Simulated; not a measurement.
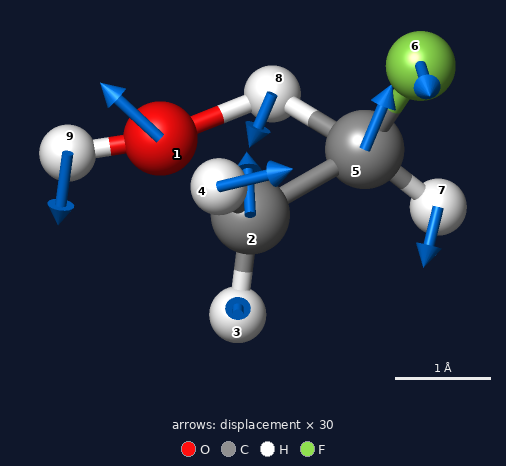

This is a constrained relaxation of C₂H₅FO. The starting structure is drawn; blue arrows show the displacements, magnified 30 times. The two geometries are superimposed by the best rigid fit.

A ball-and-stick model, seen from a free direction.

The reaction that was planned forms O1–H8 and breaks O1–C2, C5–H8 (atoms numbered from 1 in input order).

Level of theory: RKS PBE0-D4/def2-SVP. Set-up: held fixed: the distance between atoms 1 (O) and 8 (H), the distance between atoms 1 (O) and 2 (C), the distance between atoms 5 (C) and 8 (H), counting from 1; force threshold 0.08 eV/Å; at most 120 steps.

Q: What happened in the run?

A: The atom that moves furthest after the best rigid fit is H4 (0.030 Å). Largest moves by element: H 0.030 Å, O 0.029 Å, C 0.026 Å, F 0.026 Å. Among the contacts that change: C2–H3 1.082 → 1.097 Å, C5–F6 1.377 → 1.366 Å, O1–H9 0.988 → 0.978 Å. Among the angles between lasting bonds that change: F6–C5–H8 113.6° → 116.6°, C2–C5–H7 118.1° → 115.7°. The optimiser took 5 steps. The run took of the order of 18 core-seconds on a shared host.
